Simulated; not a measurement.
# C: a trial structure relaxed, part 2 of 2

Aim: relax a trial structure of C and see where it ends.

DFT PBE, scalar-relativistic, plane waves, PAW. The steps go on from the part before.

## Step 5: Spin check on a coarse mesh

File input.yaml:

```yaml
crystal:
  lattice:
    - [2.4449267385, 0.0, 0.0]
    - [0.0, 2.4449267385, 0.0]
    - [0.0, 0.0, 4.1568451101]
  atoms:
    - { symbol: C, position: [0.5, 0.0, 0.0], spin: 1.0 }
    - { symbol: C, position: [0.0, 0.5, 0.5], spin: 1.0 }
    - { symbol: C, position: [0.0, 0.0, 0.25], spin: 1.0 }
    - { symbol: C, position: [0.0, 0.0, 0.75], spin: 1.0 }
basis:
  ecutwfc: 420
kpoints:
  mp_grid: { grid: [8, 8, 4] }
hamiltonian:
  xc: pbe
scf:
  occupations: { method: gaussian, width: 0.1 }
  lower_state_search: "off"
output:
  forces: true
  stress: true
  eigenvalues: true
  populations: true
magnetization:
  spin_polarized: true
```

Launch:

```bash
dft run input.yaml --threads 1 --pin off --max-ram 2048MiB --backend cpu --events-out ev --progress --plain --runs-dir out
```

Output, shortened:

```text
[...]
SCF converged after 15 iterations
Magnetization: 0.0000 μB (8.0000 up, 8.0000 down)
Absolute magnetization: 0.0000 μB (∫|ρ↑−ρ↓|, with the PAW one-centre terms)
Spin contamination: 0.0000 ħ² per cell (⟨S²⟩ above its minimum at these occupations)
Per-site moments (μB) at R_I (Å): [(-1.1615307431624581e-7, 0.6618506606583706), (-1.1615307430619563e-7, 0.6618506606583706), (1.882219199001998e-7, 0.6618506606583706), (1.8822191990784533e-7, 0.6618506606583706)]
Free energy (F): -995.463247 eV
[...]
E sigma→0 (E₀):  -995.461506 eV
Entropy (-TS):   -0.003480 eV (-0.870 meV/atom)
Fermi energy:    12.280922 eV
[...]
--- Forces (eV/Å), atoms counted from 1 ---
  atom   1  C      0.00000000     0.00000000     0.00000000
  atom   2  C      0.00000000     0.00000000     0.00000000
  atom   3  C      0.00000000     0.00000000    -0.00000000
  atom   4  C      0.00000000     0.00000000     0.00000000
[...]
--- Stress (GPa, compression-positive) ---
        0.107950       0.000000       0.000000
        0.000000       0.107950       0.000000
        0.000000       0.000000       0.195991
  P = ⅓ Tr σ = 0.1373 GPa (1.373 kbar)
--- Band table (eV; the first three rows and the last of 90) ---
  k-point 0 ↑: bands = ["-9.0406", "-2.7773", "-2.0239", "7.1194", "7.1194", "10.3490", "14.3443", "14.3443", "14.7727", "14.7727", "17.2329", "17.7963", "22.0831", "23.7319"]
[...]
--- Löwdin populations: 4 sites ---
  site symbol       q [e]    m [muB]
     0      C      4.0783    -0.0000
     1      C      4.0783    -0.0000
     2      C      3.8770     0.0000
     3      C      3.8770     0.0000
  spilling = 0.005584 (of n_electrons = 16.000000)
```

It took 2.3 s on 1 thread of Intel Xeon 6975P-C (Granite Rapids), shared host; peak memory 0.32 GiB.

Site by site:

```csv
atom,Löwdin electrons
C1,4.08
C2,4.08
C3,3.88
C4,3.88
```

The same cell is solved with trial moments on C. The largest site moment that stays is 0.00 μB and the cell's total 0.00 μB. The workflow keeps spin only above 0.25 μB on a site, so the next run goes without spin.

## Step 6: Final relaxation

The end of the coarse run is made exact in the group found at a tolerance of 0.06 Å and reduced to its primitive cell.

File input.yaml:

```yaml
crystal:
  lattice:
    - [2.4449267385, 0.0, 0.0]
    - [0.0, 2.4449267385, 0.0]
    - [0.0, 0.0, 4.1568451101]
  atoms:
    - { symbol: C, position: [0.5, 0.0, 0.0] }
    - { symbol: C, position: [0.0, 0.5, 0.5] }
    - { symbol: C, position: [0.0, 0.0, 0.25] }
    - { symbol: C, position: [0.0, 0.0, 0.75] }
basis:
  ecutwfc: 420
kpoints:
  mp_grid: { grid: [18, 18, 12] }
hamiltonian:
  xc: pbe
scf:
  occupations: { method: gaussian, width: 0.1 }
output:
  forces: true
  stress: true
  eigenvalues: true
  write_density: true
  write_potential: true
  elf: true
  volumetric_format: npy
relax:
  adjacent_minimum: "off"
  f_tol: 0.01
  max_steps: 80
  cell: { stress_tol: 0.05 }
```

Launch:

```bash
dft run input.yaml --threads 1 --pin off --max-ram 2048MiB --backend cpu --events-out ev --progress --plain --runs-dir out
```

Output, shortened:

```text
Warning: RAYON_NUM_THREADS=1 ignored (pool sized by the plan → 1); use --threads N
[...]
[... 3 set-up lines as earlier in the session ...]
[...]
Crystal: 4 atoms, lattice volume = 24.848 Å³
Basis set: ecut = 420 eV, 477 PW (Γ), exchange–correlation on 36×36×60 points (8 copies of the dense FFT grid, shifted against one another)
Bands: 12, of which v1, the nominal top of the filled ones, is band 8 counted from 1 (7 counted from 0)
[... 1 set-up line as earlier in the session ...]
Space group: P42/mmc (ITA 131), of the structure as read, at distance tolerance 2.9e-5 Å
k-points: 385 of 3888
[...]
SCF iter   1: F=—  HF=-995.453540 eV  |F-HF|=—  |Δ(HF+E_count)|=         —  Δρ=1.31e-2  dr2=3.43e-2  ethr=1.77e-3  ⟨swp⟩=4.6  Hψ=24306  notcnv=0
[...]
        0.031739       0.000000       0.000000
        0.000000       0.031739       0.000000
        0.000000       0.000000       0.035975
  P = ⅓ Tr σ = 0.0332 GPa (0.332 kbar)
--- Band table (eV; the first three rows and the last of 385) ---
  k-point 0: bands = ["-9.0436", "-2.7874", "-2.0354", "7.1215", "7.1215", "10.3320", "14.3302", "14.3302", "14.7774", "14.7774", "17.2354", "17.7938"]
[...]
--- Relaxed structure (3 steps of the walk, 3 accepted, 1 SCFs on fresh bases) ---
  F+E_penalty+E_count = -995.44462421 eV   max|allowed force component| = 6.939e-17 eV/Å   (the final SCF, on the basis selected at the relaxed cell)
  cell:  # Å, volume = 24.8566 Å³
    - [2.444597772286994, 0.0, 0.0]
    - [0.0, 2.444597772286994, 0.0]
    - [0.0, 0.0, 4.1593621631571684]
  atoms:
    - { symbol: C, position: [0.5, -8.654205453936212e-38, -3.4748647592877914e-35] }
    - { symbol: C, position: [-6.731048686394832e-38, 0.5, 0.49999999999999994] }
    - { symbol: C, position: [-4.327102726968106e-37, 6.731048686394832e-38, 0.24999999999999997] }
    - { symbol: C, position: [-4.80789191885345e-38, 2.884735151312071e-38, 0.75] }
```

Wall time 19 s (1 thread of Intel Xeon 6975P-C (Granite Rapids), shared host); peak memory 0.45 GiB.

The steps of the relaxation:

```csv
step,energy from step 1 (eV/cell),largest force component (eV/Å),pressure (GPa),volume (Å³)
1,0.0000,0.0000,0.16,24.85
2,0.0000,0.0000,0.12,24.85
3,0.0000,0.0000,0.03,24.86
4,0.0000,0.0000,0.03,24.86
```

Step 1 is the start. Step 4 repeats the geometry before it on a plane-wave basis chosen anew for that cell, so its energy need not be comparable with the rows above.

|  | before | after | change |
| --- | --- | --- | --- |
| a (Å) | 2.445 | 2.445 | 0.0 % |
| b (Å) | 2.445 | 2.445 | 0.0 % |
| c (Å) | 4.157 | 4.159 | +0.1 % |
| volume (Å³/atom) | 6.21 | 6.21 | 0.0 % |
| shortest distance (Å) | 1.604 | 1.605 | 0.0 % |
| space group (0.01 Å) | P4_2/mmc | P4_2/mmc | same |

Forces and stress were held to the start's 16 operations: a distortion of lower symmetry was not tested.

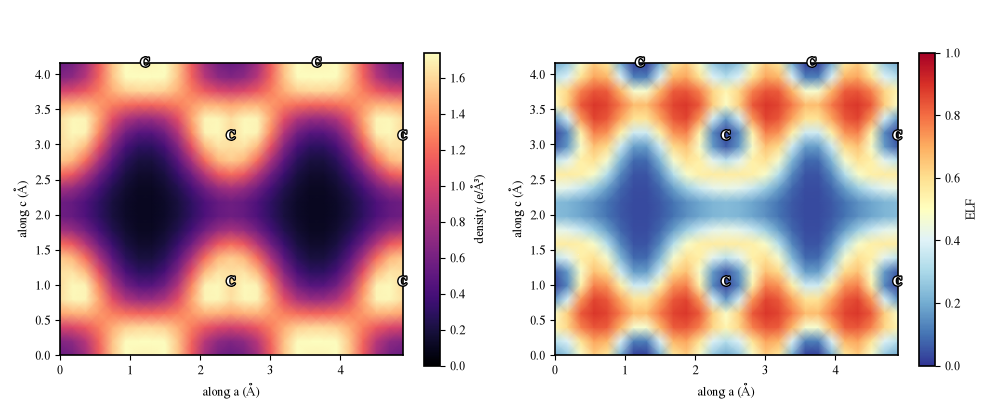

Density (left) and ELF (right) in a lattice plane of the grid's cell (edges 2.44 and 4.16 Å, at 0.000 of the third edge), which holds C. Only atoms in the plane are labelled. Both are smooth fields of the valence electrons: close to the nuclei they are not physical.

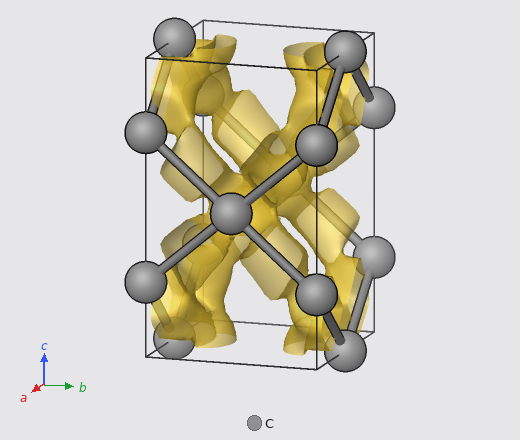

Surface of ELF = 0.68, drawn in one cell.

Maxima of ELF outside the ion cores: 0.89 on the C–C line, 0.7 Å from C; 0.74 in the shell around C, 0.8 Å from C; 0.74 beside C, off the lines to its neighbours, 0.8 Å from C.

## Step 7: Changing settings: ecutrho_ratio 9

File input.yaml:

```yaml
crystal:
  lattice:
    - [2.4445977723, 0.0, 0.0]
    - [0.0, 2.4445977723, 0.0]
    - [0.0, 0.0, 4.1593621632]
  atoms:
    - { symbol: C, position: [0.5, 0.0, 0.0] }
    - { symbol: C, position: [0.0, 0.5, 0.5] }
    - { symbol: C, position: [0.0, 0.0, 0.25] }
    - { symbol: C, position: [0.0, 0.0, 0.75] }
basis:
  ecutwfc: 420
  ecutrho_ratio: 9
kpoints:
  mp_grid: { grid: [18, 18, 12] }
hamiltonian:
  xc: pbe
scf:
  occupations: { method: gaussian, width: 0.1 }
output:
  forces: true
  eigenvalues: true
  stress: true
```

Launch:

```bash
dft run input.yaml --threads 1 --pin off --max-ram 2048MiB --backend cpu --events-out ev --progress --plain --runs-dir out
```

Output, shortened:

```text
Warning: RAYON_NUM_THREADS=1 ignored (pool sized by the plan → 1); use --threads N
[...]
[... 3 set-up lines as earlier in the session ...]
[...]
Crystal: 4 atoms, lattice volume = 24.857 Å³
Basis set: ecut = 420 eV, 477 PW (Γ), exchange–correlation on 50×50×90 points (8 copies of the dense FFT grid, shifted against one another)
Bands: 12, of which v1, the nominal top of the filled ones, is band 8 counted from 1 (7 counted from 0)
[... 2 set-up lines as earlier in the session ...]
k-points: 385 of 3888
[...]
SCF iter   1: F=—  HF=-995.453571 eV  |F-HF|=—  |Δ(HF+E_count)|=         —  Δρ=1.31e-2  dr2=3.42e-2  ethr=1.77e-3  ⟨swp⟩=4.6  Hψ=24300  notcnv=0
[...]
SCF iter   6: F=-995.444651 eV  HF=-995.444651 eV  |F-HF|=4.98e-9  |Δ(HF+E_count)|=   1.41e-7  Δρ=7.22e-6  dr2=1.02e-8  ethr=6.25e-10  ⟨swp⟩=5.9  Hψ=21705  notcnv=0
[...]
SCF converged after 6 iterations
Free energy (F): -995.444651 eV
[...]
E sigma→0 (E₀):  -995.442252 eV
Entropy (-TS):   -0.004799 eV (-1.200 meV/atom)
Fermi energy:    12.423842 eV
[...]
--- Forces (eV/Å), atoms counted from 1 ---
  atom   1  C      0.00000000     0.00000000     0.00000000
  atom   2  C      0.00000000     0.00000000     0.00000000
  atom   3  C      0.00000000     0.00000000     0.00000000
  atom   4  C      0.00000000     0.00000000    -0.00000000
[...]
--- Stress (GPa, compression-positive) ---
        0.031387       0.000000       0.000000
        0.000000       0.031387       0.000000
        0.000000       0.000000       0.036373
  P = ⅓ Tr σ = 0.0330 GPa (0.330 kbar)
--- Band table (eV; the first three rows and the last of 385) ---
  k-point 0: bands = ["-9.0436", "-2.7874", "-2.0354", "7.1215", "7.1215", "10.3320", "14.3302", "14.3302", "14.7774", "14.7774", "17.2354", "17.7938"]
[...]
```

Run time: 4.2 s. Hardware: 1 thread of Intel Xeon 6975P-C (Granite Rapids), shared host; peak memory 0.44 GiB.

| run | ending | energy change | pressure (GPa) | gap (eV) | force (eV/Å) | cycles | time |
| --- | --- | --- | --- | --- | --- | --- | --- |
| step 6 | converged | 0 | 0.0 | 0.00 | 0.00 | - | 19 s |
| variant | converged | 0.0 meV/atom | 0.0 | 0.00 | 0.00 | 6 | 4.2 s |

Changing the numerical grids hardly moves the energy: 0.0 meV/atom.

## Step 8: What came out

This closing draws on all 2 parts. Changes of volume or cell count from the first structure of part 1.

| quantity | value |
| --- | --- |
| symmetry at the end (tolerance 0.05 Å) | space group P4_2/mmc (No. 131) |
| conventional cell | a = 2.445 Å, b = 2.445 Å, c = 4.159 Å, α = 90.00°, β = 90.00°, γ = 90.00° |
| volume | 6.21 Å³/atom |
| energy over the standard state | +2.08 eV/atom |
| gap on the mesh | none (metal) |

**Reading.** The space group P4_2/mmc (No. 131) is kept, and the volume per atom grows by 18.8 % from the first guess. It lies above the element's standard state, so it is metastable at best. No finished test with a distortion of lower symmetry is shown, so the end may be a saddle point. Other magnetic orders were not searched.
